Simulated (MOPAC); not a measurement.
**Frequency calculation, with input and output: SiCl$_{4}$**

- system: SiCl$_{4}$, SMILES Cl[Si](Cl)(Cl)Cl
- method: MNDO, closed shell (MOPAC 23.2.5)

The geometry was optimised with MNDO.

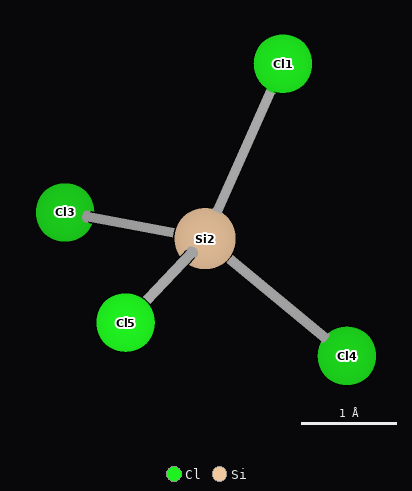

*The structure as given in the input (ball-and-stick view, seen at an oblique angle; atoms are numbered from 1 in the order of the input).*

**Key numbers**

| quantity | value |
| --- | --- |
| outcome | converged |
| heat of formation | −147.64 kcal/mol |
| basis functions | 20 |
| zero-point energy | 0.006967 hartree |
| wavenumbers, lowest and highest | 119 and 620 cm⁻¹ |
| hardware | 1 thread of Arm Neoverse V1, 24 GiB of memory available, shared host |
| peak memory | 0.072 GiB |

MOPAC's energies along a path are heats of formation.

**Input file (job.mop)**
```
MNDO THERMO(200,600,200) FORCE AUX(PRECISION=9) THREADS=1
Cl4Si frequencies

Cl -0.989993 1 -0.099403 1 1.809162 1
Si 0.008563 1 -0.013673 1 -0.013796 1
Cl 1.709359 1 -1.208605 1 0.070247 1
Cl -1.246447 1 -0.698936 1 -1.524765 1
Cl 0.561405 1 1.952334 1 -0.409805 1
```

Run as:
```bash
mopac job.mop
```

**What the program printed**
```
MOPAC v23.2.5
MNDO CALCULATION RESULTS

 *  MNDO       - The MNDO Hamiltonian to be used
 *  FORCE      - FORCE CALCULATION SPECIFIED
 *  THREADS=1  - MULTI-THREADING NOT USED
 *  AUX        - OUTPUT AUXILIARY INFORMATION
 *  THERMO     - THERMODYNAMIC QUANTITIES TO BE CALCULATED
MNDO THERMO(200,600,200) FORCE AUX(PRECISION=9) THREADS=1
 Cl4Si frequencies

   ATOM   CHEMICAL          X               Y               Z
  NUMBER   SYMBOL      (ANGSTROMS)     (ANGSTROMS)     (ANGSTROMS)

     1      Cl         -0.98999300  *  -0.09940300  *   1.80916200  *
     2      Si          0.00856300  *  -0.01367300  *  -0.01379600  *
     3      Cl          1.70935900  *  -1.20860500  *   0.07024700  *
     4      Cl         -1.24644700  *  -0.69893600  *  -1.52476500  *
     5      Cl          0.56140500  *   1.95233400  *  -0.40980500  *

          CARTESIAN COORDINATES

    NO.       ATOM           X           Y           Z

     1        Cl         -0.9900     -0.0994      1.8092
     2        Si          0.0086     -0.0137     -0.0138
     3        Cl          1.7094     -1.2086      0.0702
     4        Cl         -1.2464     -0.6989     -1.5248
     5        Cl          0.5614      1.9523     -0.4098

           Empirical Formula: Cl4 Si  =     5 atoms

      MOLECULAR POINT GROUP   :   Td

      RHF CALCULATION, NO. OF DOUBLY OCCUPIED LEVELS = 16

          HEAT OF FORMATION =    -147.642619 KCALS/MOLE

          CARTESIAN COORDINATE DERIVATIVES

   NUMBER  ATOM         X            Y            Z

     1      Cl      0.000223    -0.001326    -0.000700
     2      Si     -0.001047     0.001415     0.001573
     3      Cl      0.001191    -0.001840    -0.003274
     4      Cl      0.000067    -0.001708     0.002839
     5      Cl     -0.000434     0.003459    -0.000438

 DIPOLE           X         Y         Z       TOTAL
 POINT-CHG.    -0.000    -0.000     0.000     0.000
 HYBRID        -0.000    -0.000     0.000     0.000
 SUM           -0.000    -0.000     0.000     0.000

          GRADIENT NORM =   0.00683

          MOLECULAR WEIGHT =  169.90

          ROTATIONAL CONSTANTS IN CM(-1)

          A =    0.04120378   B =    0.04120243   C =    0.04120121

           PRINCIPAL MOMENTS OF INERTIA IN UNITS OF 10**(-40)*GRAM-CM**2

          A =      679.3735   B =      679.3957   C =      679.4158

          ORIENTATION OF MOLECULE IN FORCE CALCULATION

    NO.       ATOM         X         Y         Z

     1         Cl      -2.0803   -0.0000    0.0000
     2         Si      -0.0000   -0.0000    0.0000
     3         Cl       0.6935    1.9613    0.0000
     4         Cl       0.6934   -0.9807    1.6985
     5         Cl       0.6934   -0.9805   -1.6986

    FIRST DERIVATIVES WILL BE USED IN THE CALCULATION OF SECOND DERIVATIVES

          ESTIMATED TIME TO COMPLETE CALCULATION =        0.23 SECONDS

    FOR POINT-GROUP Td   THERE ARE  24 UNIQUE SYMMETRY FUNCTIONS.

 STEP:   1 TIME =     0.00 SECS, INTEGRAL =      0.00 TIME LEFT: 172799.99
 STEP:   2 TIME =     0.00 SECS, INTEGRAL =      0.00 TIME LEFT: 172799.99
 STEP:   3 TIME =     0.01 SECS, INTEGRAL =      0.01 TIME LEFT: 172799.98
 STEP:   4 TIME =     0.00 SECS, INTEGRAL =      0.01 TIME LEFT: 172799.98
 STEP:   5 TIME =     0.00 SECS, INTEGRAL =      0.01 TIME LEFT: 172799.98
 STEP:   6 TIME =     0.00 SECS, INTEGRAL =      0.01 TIME LEFT: 172799.98
 STEP:   7                       INTEGRAL =      0.01 TIME LEFT: 172799.98
 STEP:   8                       INTEGRAL =      0.01 TIME LEFT: 172799.98
 STEP:   9                       INTEGRAL =      0.01 TIME LEFT: 172799.98
 STEP:  10                       INTEGRAL =      0.01 TIME LEFT: 172799.98
 STEP:  11                       INTEGRAL =      0.01 TIME LEFT: 172799.98
 STEP:  12                       INTEGRAL =      0.01 TIME LEFT: 172799.98
 STEP:  13                       INTEGRAL =      0.01 TIME LEFT: 172799.98
 STEP:  14                       INTEGRAL =      0.01 TIME LEFT: 172799.98
 STEP:  15                       INTEGRAL =      0.01 TIME LEFT: 172799.98

(To convert to Hartree/Bohr^2, multiply by (10^(-21) x N x a0^2)/(4.184 x 627.51) =  0.0642)

           FORCE MATRIX IN MILLIDYNES/ANGSTROM

                 Cl  1      Si  2      Cl  3      Cl  4      Cl  5
 ------------------------------------------------------------------
    Cl    1   3.164847
    Si    2   2.816839   7.403082
    Cl    3   0.207518   2.817326   3.164847
    Cl    4   0.207437   2.816862   0.207437   3.164847
    Cl    5   0.207525   2.816665   0.207525   0.207525   3.164847

          HEAT OF FORMATION =    -147.642619 KCALS/MOLE

          ZERO POINT ENERGY       4.372 KCAL/MOL

           NORMAL COORDINATE ANALYSIS (Total motion = 1 Angstrom)

   Root No.       1         2         3         4         5         6         7         8

                 1 E       1 E       1 T2      1 T2      1 T2      1 A1      2 T2      2 T2

                 118.7     118.7     182.9     182.9     182.9     410.9     620.5     620.5

           1    0.0000   -0.0000    0.2261    0.0534   -0.0253    0.2500   -0.2569    0.0759
           2    0.2500   -0.0007   -0.0441    0.1692   -0.0363   -0.0000   -0.0027   -0.0077
           3   -0.0007   -0.2500   -0.0100   -0.0398   -0.1740   -0.0000   -0.0004    0.0008
           4    0.0000   -0.0000    0.2020    0.0477   -0.0226   -0.0000    0.4602   -0.1360
           5   -0.0000   -0.0000    0.0515   -0.1974    0.0424    0.0000    0.1493    0.4262
           6    0.0000    0.0000    0.0117    0.0465    0.2031    0.0000    0.0242   -0.0434
           7   -0.2357    0.0007   -0.0967   -0.1530    0.0407   -0.0833   -0.0612   -0.0618
           8    0.0833   -0.0003    0.1718   -0.1480    0.0241   -0.2357   -0.1525   -0.1892
           9    0.0007    0.2500   -0.0100   -0.0398   -0.1740   -0.0000   -0.0004    0.0008
          10    0.1184    0.2038   -0.1384    0.0559    0.1105   -0.0833   -0.0268    0.0532
          11   -0.1662    0.1448   -0.0931    0.0323   -0.1652    0.1179    0.0235   -0.0794
          12   -0.1443    0.0004    0.0748    0.1972    0.0492   -0.2041   -0.0458    0.1250
          13    0.1173   -0.2045   -0.1510    0.0059   -0.1080   -0.0833   -0.0196    0.0404
          14   -0.1671   -0.1439   -0.0753    0.1030    0.1438    0.1178    0.0134   -0.0613
          15    0.1443   -0.0004   -0.0640   -0.1544    0.1380    0.2041    0.0275   -0.0922

   Root No.       9

                 2 T2

                 620.5

           1    0.0217
           2   -0.0007
           3   -0.0090
           4   -0.0389
           5    0.0386
           6    0.5009
           7   -0.0035
           8   -0.0126
           9   -0.0090
          10   -0.0673
          11    0.0955
          12   -0.1756
          13    0.0800
          14   -0.1128
          15   -0.2032

           MASS-WEIGHTED COORDINATE ANALYSIS (NORMAL COORDINATES)

   Root No.       1         2         3         4         5         6         7         8

                 1 E       1 E       1 T2      1 T2      1 T2      1 A1      2 T2      2 T2

                 118.7     118.7     182.9     182.9     182.9     410.9     620.5     620.5

           1    0.0000   -0.0000    0.5186    0.1062   -0.0570    0.5000   -0.4817    0.1528
           2    0.5000   -0.0053   -0.0885    0.3899   -0.0787   -0.0000   -0.0051   -0.0154
           3   -0.0053   -0.5000   -0.0261   -0.0861   -0.3974   -0.0000   -0.0009    0.0024
           4    0.0000   -0.0000    0.4123    0.0845   -0.0453   -0.0000    0.7680   -0.2436
           5   -0.0000   -0.0000    0.0920   -0.4051    0.0817    0.0000    0.2521    0.7631
           6    0.0000    0.0000    0.0271    0.0895    0.4129    0.0000    0.0453   -0.1175
           7   -0.4714    0.0050   -0.2310   -0.3431    0.0895   -0.1667   -0.1154   -0.1242
           8    0.1667   -0.0018    0.3807   -0.3505    0.0511   -0.4714   -0.2876   -0.3807
           9    0.0053    0.5000   -0.0260   -0.0862   -0.3974   -0.0000   -0.0009    0.0024
          10    0.2400    0.4057   -0.3109    0.1349    0.2534   -0.1667   -0.0507    0.1136
          11   -0.3302    0.2922   -0.2102    0.0841   -0.3754    0.2357    0.0447   -0.1691
          12   -0.2887    0.0031    0.1846    0.4435    0.1164   -0.4082   -0.0872    0.2685
          13    0.2314   -0.4107   -0.3436    0.0268   -0.2455   -0.1667   -0.0358    0.0747
          14   -0.3364   -0.2851   -0.1639    0.2371    0.3303    0.2357    0.0236   -0.1141
          15    0.2886   -0.0031   -0.1566   -0.3509    0.3110    0.4083    0.0488   -0.1686

   Root No.       9

                 2 T2

                 620.5

           1    0.0497
           2   -0.0020
           3   -0.0161
           4   -0.0793
           5    0.0979
           6    0.7998
           7   -0.0117
           8   -0.0397
           9   -0.0161
          10   -0.1158
          11    0.1641
          12   -0.3038
          13    0.1484
          14   -0.2096
          15   -0.3758

          DESCRIPTION OF VIBRATIONS

 VIBRATION          2    1E          ATOM PAIR     ENERGY CONTRIBUTION    RADIAL
 FREQUENCY           118.69         Si2 -- Cl3         +25.0% ( 40.3%)      0.0%
 TRANSITION DIPOLE   0.0000         Si2 -- Cl4         +25.0% ( 40.3%)      0.0%
 TRAVEL (Ang.)       0.2532         Cl1 -- Si2         +25.0% ( 40.3%)      0.0%
 REDUCED MASS        8.8633         Si2 -- Cl5         +25.0% ( 40.3%)      0.0%
 EFFECTIVE MASS     35.4530
 FORCE CONSTANT      0.0736

 VIBRATION          5    1T2         ATOM PAIR     ENERGY CONTRIBUTION    RADIAL
 FREQUENCY           182.86         Cl1 -- Si2         +30.9% (123.8%)      0.0%
 TRANSITION DIPOLE   2.6420         Si2 -- Cl3         +30.7% (123.4%)      0.0%
 TRAVEL (Ang.)       0.2277         Si2 -- Cl4         +22.9% (106.5%)      1.4%
 REDUCED MASS        7.1092         Si2 -- Cl5         +15.5% ( 87.6%)      9.0%
 EFFECTIVE MASS     34.6493
 FORCE CONSTANT      0.1401

 VIBRATION          6    1A1         ATOM PAIR     ENERGY CONTRIBUTION    RADIAL
 FREQUENCY           410.89         Cl1 -- Si2         +25.0% ( 47.3%)    100.0%
 TRANSITION DIPOLE   0.0000         Si2 -- Cl3         +25.0% ( 47.3%)    100.0%
 TRAVEL (Ang.)       0.1361         Si2 -- Cl4         +25.0% ( 47.3%)    100.0%
 REDUCED MASS        8.8633         Si2 -- Cl5         +25.0% ( 47.3%)    100.0%
 EFFECTIVE MASS     35.4530
 FORCE CONSTANT      0.8816

 VIBRATION          9    2T2         ATOM PAIR     ENERGY CONTRIBUTION    RADIAL
 FREQUENCY           620.46         Si2 -- Cl5         +33.5% ( 88.3%)     91.2%
 TRANSITION DIPOLE   5.9331         Si2 -- Cl4         +28.3% ( 81.1%)     72.9%
 TRAVEL (Ang.)       0.0875         Cl1 -- Si2         +19.1% ( 66.7%)      2.4%
 REDUCED MASS       14.2127         Si2 -- Cl3         +19.1% ( 66.6%)      1.7%
 EFFECTIVE MASS     30.5314
 FORCE CONSTANT      3.2237

      SYMMETRY NUMBER FOR POINT-GROUP Td  = 12

          SYSTEM IS A GROUND STATE

 Cl4Si frequencies

          MOLECULE IS NOT LINEAR

          THERE ARE  9 GENUINE VIBRATIONS IN THIS SYSTEM
          THIS THERMODYNAMICS CALCULATION IS LIMITED TO
          MOLECULES WHICH HAVE NO INTERNAL ROTATIONS

                    CALCULATED THERMODYNAMIC PROPERTIES
                                          *
   TEMP. (K)   PARTITION FUNCTION   H.O.F.    ENTHALPY  HEAT CAPACITY ENTROPY
                                   KCAL/MOL   CAL/MOLE    CAL/K/MOL  CAL/K/MOL

 298.00  VIB.     0.3525D+02                  2450.9934    13.8668    15.3041
         ROT.     0.5264D+05                   888.2803     2.9808    24.5843
         INT.     0.1856D+07                  3339.2737    16.8476    39.8884
         TRA.     0.2141D+28                  1480.4672     4.9680    41.2957
         TOT.                     -147.643    4819.7408    21.8156    81.1841

 200.00  VIB.     0.8457D+01                  1205.0323    11.3189    10.2679
         ROT.     0.2894D+05                   596.1613     2.9808    23.3956
         INT.     0.2448D+06                  1801.1936    14.2997    33.6635
         TRA.     0.1177D+28                   993.6021     4.9680    39.3145
         TOT.                     -149.668    2794.7958    19.2677    72.9781

 400.00  VIB.     0.1347D+03                  3947.3709    15.3275    19.6121
         ROT.     0.8187D+05                  1192.3226     2.9808    25.4618
         INT.     0.1103D+08                  5139.6934    18.3083    45.0739
         TRA.     0.3329D+28                  1987.2043     4.9680    42.7581
         TOT.                     -145.335    7126.8977    23.2763    87.8320

 600.00  VIB.     0.1253D+04                  7163.8084    16.6223    26.1153
         ROT.     0.1504D+06                  1788.4838     2.9808    26.6704
         INT.     0.1885D+09                  8952.2922    19.6031    52.7857
         TRA.     0.6117D+28                  2980.8064     4.9680    44.7725
         TOT.                     -140.529   11933.0986    24.5711    97.5582

   *: NOTE: HEATS OF FORMATION ARE RELATIVE TO THE
            ELEMENTS IN THEIR STANDARD STATE AT 298K
              (=  Standard Enthalpy of Formation).

            Hvib:  Zero-point energy is not included.
                   frequencies of less than zero cm-1 are not included.
            Hrot = (3/2)RT
            Htra = (3/2)RT + pV = (5/2)RT

            Heat capacity is Cp, not Cv

           FORCE CONSTANT IN CARTESIAN COORDINATES (Millidynes/A)

    ATOM   CHEMICAL       X               Y               Z
   NUMBER   SYMBOL  FORCE CONSTANT  FORCE CONSTANT  FORCE CONSTANT

      1      Cl        3.153208        0.191626        0.191626
      2      Si        4.274802        4.274802        4.274802
      3      Cl        0.520708        2.824126        0.191626
      4      Cl        0.520694        0.849919        2.165848
      5      Cl        0.520671        0.849610        2.166180

 *                    *
 * JOB ENDED NORMALLY *
 *                    *

 TOTAL JOB TIME:             0.02 SECONDS

 == MOPAC DONE ==
```

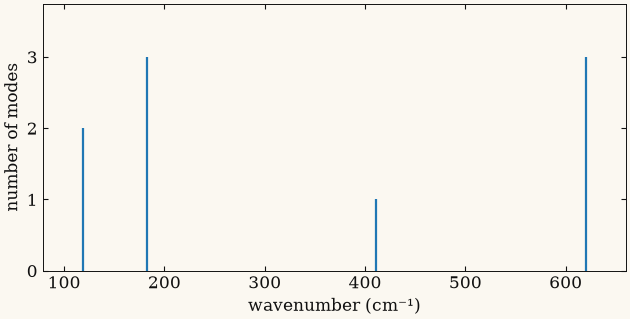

*Harmonic vibrational wavenumbers from the force constants; neighbouring modes closer than 3 cm⁻¹ are counted in one stick.*

9 modes from 119 to 620 cm⁻¹, none imaginary.
